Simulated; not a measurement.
## Geometry relaxation of C₅H₁₀O₂ (charge +1) (part 1 of 2)

System: C₅H₁₀O₂ (4-methyl-1,3-dioxane), charge +1, multiplicity 2.
Method: HF/3-21G, UHF.

The geometry was optimised with HF/3-21G. Figures and captions count atoms from 1; the log counts them from 0 in places.

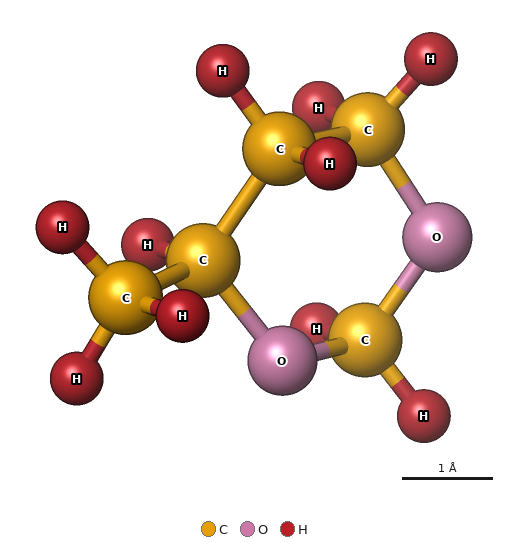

The input geometry (ball-and-stick view, seen at an oblique angle). Bond lengths as drawn: C–C 1.52 to 1.53 Å, C–H 1.07 to 1.09 Å and C–O 1.42 to 1.45 Å.

Input file:
```yaml
crystal:
  periodic: [false, false, false]
  atoms:
    - symbol: C
      position_ang: [2.132309, 0.322673, -0.409206]
    - symbol: C
      position_ang: [0.770197, -0.034545, 0.167262]
    - symbol: C
      position_ang: [-0.261583, 1.093737, 0.037404]
    - symbol: C
      position_ang: [-1.643959, 0.572025, 0.449358]
    - symbol: O
      position_ang: [-1.969224, -0.602002, -0.326425]
    - symbol: C
      position_ang: [-0.991818, -1.625813, -0.212159]
    - symbol: O
      position_ang: [0.301813, -1.178670, -0.589008]
    - symbol: H
      position_ang: [2.560859, 1.170511, 0.112632]
    - symbol: H
      position_ang: [2.800199, -0.524349, -0.321651]
    - symbol: H
      position_ang: [2.022844, 0.565236, -1.458325]
    - symbol: H
      position_ang: [0.861281, -0.316983, 1.213503]
    - symbol: H
      position_ang: [0.023326, 1.936715, 0.655508]
    - symbol: H
      position_ang: [-0.299840, 1.405534, -0.998547]
    - symbol: H
      position_ang: [-2.421962, 1.291726, 0.251627]
    - symbol: H
      position_ang: [-1.648176, 0.325478, 1.508167]
    - symbol: H
      position_ang: [-1.269556, -2.410033, -0.890974]
    - symbol: H
      position_ang: [-0.966709, -1.991229, 0.810805]
basis:
  gaussian:
    orbitals: 3-21G.json
total_charge: 1
magnetization:
  spin_polarized: true
  initial_magnetization: 1
hamiltonian:
  xc: hf
relax: {}
```

Machine: 4 threads of Arm Neoverse V1, 24 GiB of memory available, shared host.

Launch command:
```bash
dft run job.yaml --threads 4 --pin off --max-ram 12180MiB --events-out events.jsonl --progress --plain --runs-dir runs
```

Output:
```
The last accepted step is kept in runs//last_step.txt (removed where the run ends without a failure and the disk answers)
Functional definition: HF
  name "HF"
  exchange = exact_x
  correlation = 0
1086 factors; integrals over basis functions are off by at most 5.1e-4 eV
mean field evaluation 1: about -9317.9822 eV, gradient 2.7e1 eV
mean field evaluation 2: about -9318.4622 eV, gradient 2.8e1 eV
mean field evaluation 4: about -9322.4512 eV, gradient 3.5e0 eV
mean field evaluation 8: about -9322.9898 eV, gradient 2.8e0 eV
mean field evaluation 16: about -9323.9098 eV, gradient 4.2e-2 eV
mean field evaluation 32: about -9322.5850 eV, gradient 2.7e0 eV
mean field evaluation 64: about -9321.1919 eV, gradient 2.0e1 eV
mean field evaluation 96: about -9323.2093 eV, gradient 1.9e0 eV
mean field evaluation 128: about -9322.7918 eV, gradient 1.3e-2 eV
mean field -9323.90978594 eV, -342.6473646602 hartree, gradient 1.3e-5 eV, S^2 0.760869; 3 other end points of the search recorded, 0 dependent functions left out
the calculation of the forces begins
reference -9323.90978594 eV, -342.6473646602 hartree; 28, 27 occupied and 55, 56 virtual orbitals, 1086 factors
relax step   1: F+E_penalty+E_count = -9323.90978594 eV  Δ(F+E_penalty+E_count) = +0.000e0 eV  max|allowed force component| = 4.599e0 eV/Å  Δτ_max = 0.0000 Å  (286 SCF iters, accepted)
these checks for a lower state are left out or cut short: starts, cluster_reference, orbital_swaps, neighbouring_geometries, increment
1086 factors; integrals over basis functions are off by at most 5.2e-4 eV
mean field evaluation 160: about -9323.6927 eV, gradient 3.9e-4 eV
mean field -9324.32706166 eV, -342.6626992602 hartree, gradient 2.2e-5 eV, S^2 0.759785; 1 other end points of the search recorded, 0 dependent functions left out
[... from here on the field's lines of each further geometry are left out, up to the last ...]
relax step   2: F+E_penalty+E_count = -9324.32706166 eV  Δ(F+E_penalty+E_count) = -4.173e-1 eV  max|allowed force component| = 2.825e0 eV/Å  Δτ_max = 0.0850 Å  (132 SCF iters, accepted)
relax step   3: F+E_penalty+E_count = -9324.54225440 eV  Δ(F+E_penalty+E_count) = -2.152e-1 eV  max|allowed force component| = 9.064e-1 eV/Å  Δτ_max = 0.1046 Å  (144 SCF iters, accepted)
relax step   4: F+E_penalty+E_count = -9324.58921278 eV  Δ(F+E_penalty+E_count) = -4.696e-2 eV  max|allowed force component| = 4.197e-1 eV/Å  Δτ_max = 0.0985 Å  (109 SCF iters, accepted)
relax step   5: F+E_penalty+E_count = -9324.59947959 eV  Δ(F+E_penalty+E_count) = -1.027e-2 eV  max|allowed force component| = 1.891e-1 eV/Å  Δτ_max = 0.0233 Å  (71 SCF iters, accepted)
relax step   6: F+E_penalty+E_count = -9324.60213831 eV  Δ(F+E_penalty+E_count) = -2.659e-3 eV  max|allowed force component| = 1.519e-1 eV/Å  Δτ_max = 0.0626 Å  (68 SCF iters, accepted)
relax step   7: F+E_penalty+E_count = -9324.60122410 eV  Δ(F+E_penalty+E_count) = +9.142e-4 eV  max|allowed force component| = 1.857e-1 eV/Å  Δτ_max = 0.0636 Å  (67 SCF iters, rejected (line search))
relax step   8: F+E_penalty+E_count = -9324.60562476 eV  Δ(F+E_penalty+E_count) = -3.486e-3 eV  max|allowed force component| = 3.834e-2 eV/Å  Δτ_max = 0.0310 Å  (68 SCF iters, accepted)
relax step   9: F+E_penalty+E_count = -9324.60598691 eV  Δ(F+E_penalty+E_count) = -3.621e-4 eV  max|allowed force component| = 2.307e-2 eV/Å  Δτ_max = 0.0149 Å  (72 SCF iters, accepted)
relax step  10: F+E_penalty+E_count = -9324.60600275 eV  Δ(F+E_penalty+E_count) = -1.584e-5 eV  max|allowed force component| = 2.794e-2 eV/Å  Δτ_max = 0.0193 Å  (66 SCF iters, accepted)
relax step  11: F+E_penalty+E_count = -9324.60603114 eV  Δ(F+E_penalty+E_count) = -2.839e-5 eV  max|allowed force component| = 3.129e-2 eV/Å  Δτ_max = 0.0056 Å  (71 SCF iters, accepted)
relax step  12: F+E_penalty+E_count = -9324.60610494 eV  Δ(F+E_penalty+E_count) = -7.380e-5 eV  max|allowed force component| = 1.086e-2 eV/Å  Δτ_max = 0.0021 Å  (53 SCF iters, accepted)
the calculation of the forces begins
reference -9324.60610671 eV, -342.6729539765 hartree; 28, 27 occupied and 55, 56 virtual orbitals, 1086 factors
relax step  13: F+E_penalty+E_count = -9324.60610671 eV  Δ(F+E_penalty+E_count) = -1.769e-6 eV  max|allowed force component| = 6.222e-3 eV/Å  Δτ_max = 0.0007 Å  (48 SCF iters, accepted)
1086 factors; integrals over basis functions are off by at most 5.2e-4 eV
mean field evaluation 288: about -9324.6061 eV, gradient 5.4e-2 eV
mean field evaluation 320: about -9324.2171 eV, gradient 1.1e0 eV
mean field evaluation 352: about -9316.0600 eV, gradient 2.6e1 eV
mean field evaluation 384: about -9324.6061 eV, gradient 8.8e-3 eV
```

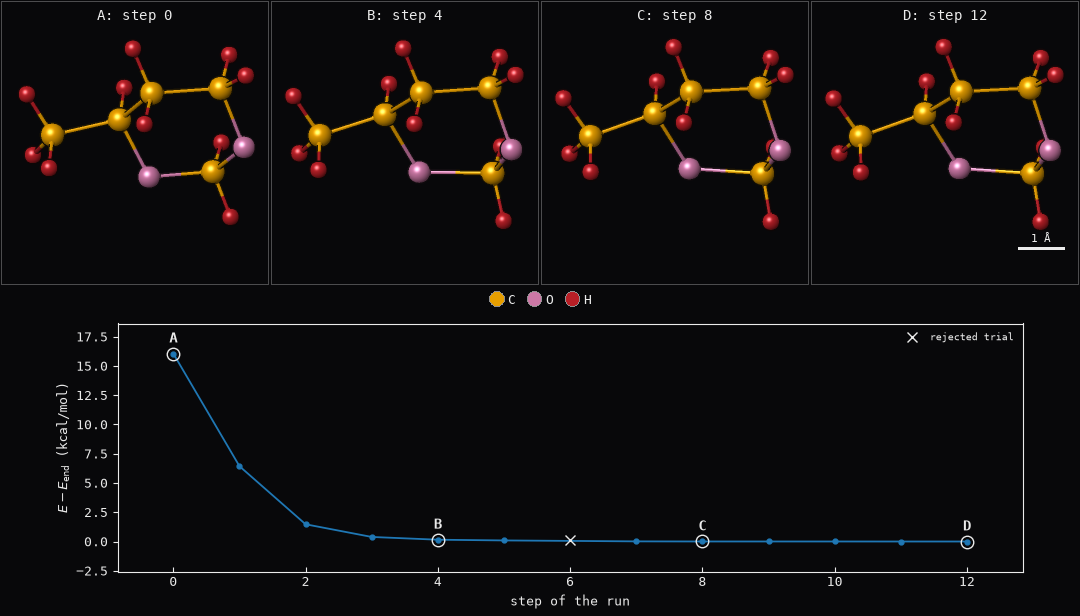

Frames of the relaxation (ball-and-stick view, seen at a tilt) above the curves, on which the letters mark them (the first geometry is step 0 here and step 1 in the log).

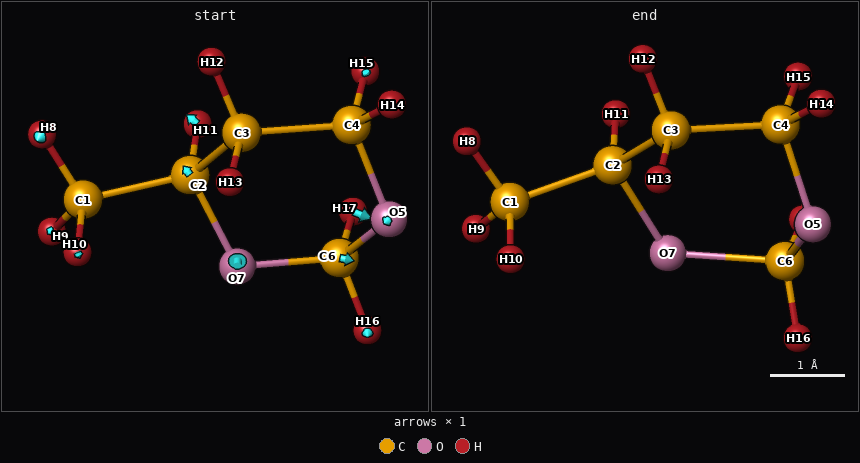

Before (left) and after (right) the relaxation, at one scale (ball-and-stick view, seen at a tilt). The teal arrows give the displacements, at true length. After 12 geometry steps the energy has fallen by 16.1 kcal/mol. The largest force component goes from 4.6 to 0.0062 eV/Å. The line search rejected the trial step at point 6 (counted from 0) and went back. O7 moves most after the best rigid fit: 0.35 Å. Largest moves by element: O 0.35 Å, H 0.29 Å, C 0.22 Å. Among the contacts that change: C6–O7 1.420 → 1.611 Å, C2–O7 1.449 → 1.566 Å, O5–C6 1.420 → 1.345 Å, C4–O5 1.444 → 1.469 Å. Among the angles that change: O7–C6–H17 109.6° → 97.9°, O7–C2–H11 108.9° → 98.8°, O5–C6–H17 109.5° → 117.5°. (Atoms are counted from 1 in the order of the input.)

```
mean field -9324.60610671 eV, -342.6729539765 hartree, gradient 1.8e-5 eV, S^2 0.762513; 2 other end points of the search recorded, 0 dependent functions left out
the calculation of the forces begins
reference -9324.60610671 eV, -342.6729539765 hartree; 28, 27 occupied and 55, 56 virtual orbitals, 1086 factors
Total energy: -9324.60610671 eV, -342.6729539765 hartree
Atom 0 at     2.164445     0.349324    -0.465346 Å, force    -0.000807    -0.001076    -0.000203 eV/Å
Atom 1 at     0.861857     0.072515     0.262148 Å, force     0.000027     0.000299     0.000467 eV/Å
Atom 2 at    -0.251586     1.105453     0.070353 Å, force     0.001202     0.000259     0.000247 eV/Å
Atom 3 at    -1.625469     0.564299     0.463494 Å, force    -0.001305     0.001945     0.000138 eV/Å
Atom 4 at    -1.906150    -0.562515    -0.435451 Å, force    -0.003765     0.004265    -0.001864 eV/Å
Atom 5 at    -1.199030    -1.688743    -0.232147 Å, force     0.003354    -0.006222     0.000295 eV/Å
Atom 6 at     0.368052    -1.315449    -0.270255 Å, force     0.001436     0.000556    -0.000485 eV/Å
Atom 7 at     2.591113     1.260245    -0.061107 Å, force    -0.000314    -0.000102    -0.000152 eV/Å
Atom 8 at     2.868299    -0.457112    -0.317650 Å, force    -0.000226     0.000158    -0.000077 eV/Å
Atom 9 at     1.991382     0.490690    -1.523599 Å, force     0.000195     0.000001     0.000120 eV/Å
Atom 10 at     1.009960    -0.192650     1.301799 Å, force    -0.000427     0.000043    -0.000305 eV/Å
Atom 11 at     0.001940     1.963569     0.681130 Å, force    -0.000093     0.000224     0.000139 eV/Å
Atom 12 at    -0.284739     1.420692    -0.963550 Å, force    -0.000069    -0.000253     0.000133 eV/Å
Atom 13 at    -2.407644     1.276924     0.277250 Å, force     0.000252     0.000480     0.000733 eV/Å
Atom 14 at    -1.663367     0.226029     1.491535 Å, force     0.000205     0.000211     0.000133 eV/Å
Atom 15 at    -1.294929    -2.391624    -1.034875 Å, force     0.000621     0.000007     0.000878 eV/Å
Atom 16 at    -1.224134    -2.121634     0.756241 Å, force    -0.000286    -0.000794    -0.000199 eV/Å
Dipole moment:     0.184445    -0.122050     0.404606 e Å
```

Trajectory as extended XYZ (Å, eV, eV/Å), 13 frames, from step=1 to step=13:
```
17
Properties=species:S:1:pos:R:3:forces:R:3 step=1 energy=-9323.90979
C     2.1323    0.3227   -0.4092    0.1032  -0.2250  -0.2109
C     0.7702   -0.0345    0.1673    2.3132   2.8445   0.9891
C    -0.2616    1.0937    0.0374   -0.9076  -0.1701  -0.5331
C    -1.6440    0.5720    0.4494   -0.1687   0.7896   0.7950
O    -1.9692   -0.6020   -0.3264    1.3160  -0.5337  -0.3941
C    -0.9918   -1.6258   -0.2122   -4.5989  -1.7698   0.1553
O     0.3018   -1.1787   -0.5890    1.0708  -0.3327  -0.3256
H     2.5609    1.1705    0.1126   -0.1176  -0.0879   0.0103
H     2.8002   -0.5243   -0.3217    0.1155   0.0878   0.0258
H     2.0228    0.5652   -1.4583    0.0892   0.1003   0.0135
H     0.8613   -0.3170    1.2135   -0.3123  -0.6384  -0.2344
H     0.0233    1.9367    0.6555    0.2002  -0.2274  -0.0148
H    -0.2998    1.4055   -0.9985    0.0447   0.1418   0.0342
H    -2.4220    1.2917    0.2516    0.0474  -0.0852  -0.0608
H    -1.6482    0.3255    1.5082   -0.0797  -0.0345  -0.1179
H    -1.2696   -2.4100   -0.8910    0.1391   0.0417   0.0039
H    -0.9667   -1.9912    0.8108    0.7454   0.0988  -0.1355
17
Properties=species:S:1:pos:R:3:forces:R:3 step=2 energy=-9324.32706
C     2.1776    0.3343   -0.4217   -0.1874  -0.1167  -0.1573
C     0.8107    0.0137    0.1692    0.4484   1.3348   0.6806
C    -0.2805    1.0967    0.0243    0.1097   0.1677   0.0567
C    -1.6556    0.5777    0.4663    0.2289   0.1340   0.1665
O    -1.9634   -0.5937   -0.3397    0.6376  -0.9214  -0.1602
C    -1.0638   -1.6708   -0.2072   -2.8253   0.2112   0.4545
O     0.2834   -1.1894   -0.5323    1.1913  -0.8472  -0.7597
H     2.5969    1.1814    0.1043   -0.0283   0.0324   0.0469
H     2.8537   -0.5047   -0.3197   -0.0471   0.0147   0.0396
H     2.0854    0.5852   -1.4706    0.0018   0.0308   0.0276
H     0.8697   -0.3196    1.2028   -0.0046  -0.1047  -0.1217
H     0.0263    1.9262    0.6464   -0.0169   0.0850  -0.0150
H    -0.3231    1.4289   -1.0053   -0.0225  -0.0120   0.0472
H    -2.4353    1.2904    0.2591    0.0238  -0.0542  -0.0357
H    -1.6706    0.3164    1.5190    0.0281  -0.0033  -0.0676
H    -1.3193   -2.4407   -0.9079    0.1808   0.0702  -0.0719
H    -0.9922   -2.0320    0.8129    0.2818  -0.0213  -0.1303
17
Properties=species:S:1:pos:R:3:forces:R:3 step=3 energy=-9324.54225
C     2.1845    0.3524   -0.4342   -0.1284  -0.1265   0.0313
C     0.8369    0.0548    0.1976   -0.1426   0.4694   0.0824
C    -0.2662    1.1241    0.0298    0.2357  -0.5387   0.0032
C    -1.6257    0.5654    0.4663   -0.1558   0.2057  -0.1251
O    -1.9421   -0.6011   -0.3696    0.2022  -0.0639   0.1643
C    -1.1508   -1.7070   -0.2046   -0.9064   0.4152   0.0723
O     0.3057   -1.2566   -0.4625    0.6514  -0.3230  -0.1488
H     2.5998    1.2129    0.0746    0.0530   0.0550   0.0056
H     2.8640   -0.4803   -0.3113   -0.0256   0.0249  -0.0206
H     2.0814    0.5867   -1.4856   -0.0295  -0.0168   0.0355
H     0.9029   -0.2817    1.2283    0.0860   0.0179  -0.1074
H     0.0242    1.9676    0.6427   -0.0942   0.0194   0.0428
H    -0.3135    1.4464   -1.0016   -0.0066  -0.0353   0.0111
H    -2.4124    1.2693    0.2627   -0.0523  -0.0388   0.0449
H    -1.6417    0.2863    1.5121    0.0372  -0.0568  -0.0156
H    -1.3693   -2.4474   -0.9488    0.1851   0.0086   0.0090
H    -1.0776   -2.0917    0.8041    0.0908  -0.0162  -0.0849
```

The run behind this (17 atoms in its input) needed 15 s of wall time on 4 threads of Arm Neoverse V1. The machine was shared, so the time is rough. The program was a development build.
